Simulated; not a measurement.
# How the atoms of PtS₂ vibrate

A single layer of PtS₂ with a hexagonal cell, 2.4 Å from its lowest to its highest nuclei. The arrows show how the atoms move in two of the vibrations at the zone centre; half a period later all arrows turn round. Modes computed with PBEsol by linear response (a plane-wave cutoff of 420 eV and 9 × 9 × 1 k-points).

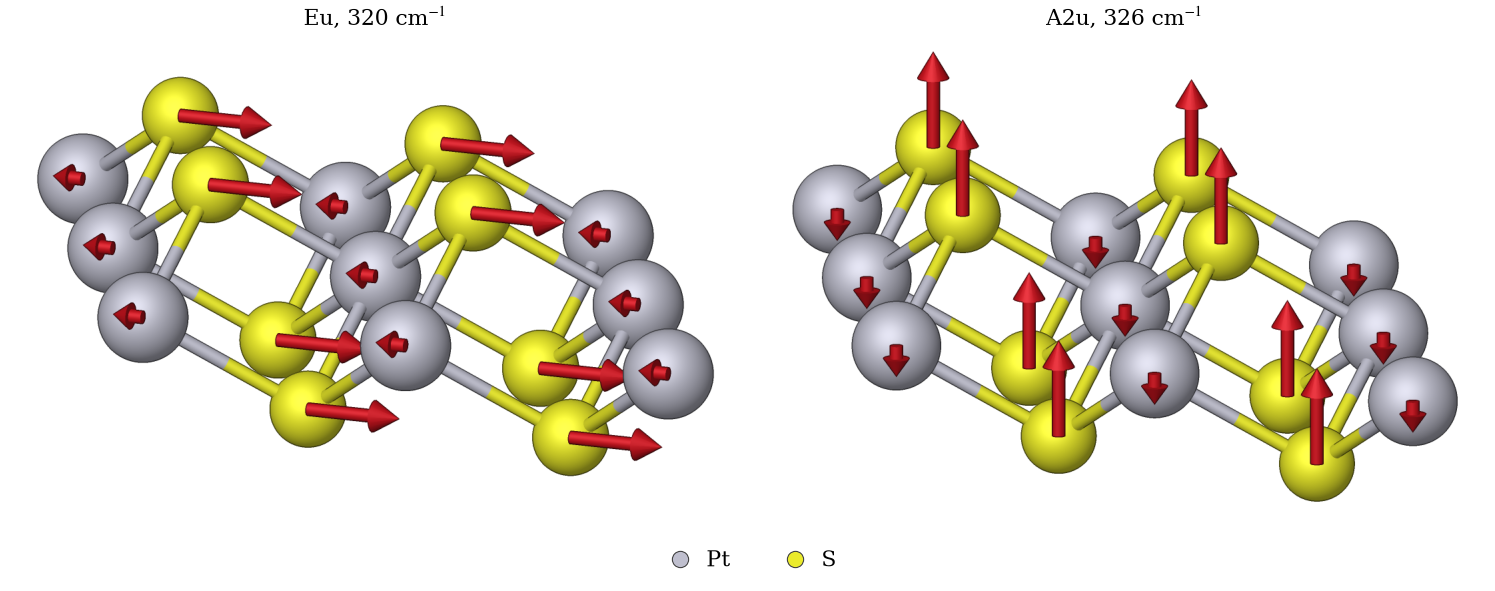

The Eu mode at 320 cm⁻¹ is twofold, so the motion can also point elsewhere; in it S has 75 % of the kinetic energy. The A2u mode at 326 cm⁻¹: S has 75 % of the kinetic energy.

The run (DFPT phonons, PBEsol, PtS2, 3 atoms, k-mesh 9×9×1, cutoff 420 eV) took 28 s on 4 threads of Arm Neoverse V2, shared host.
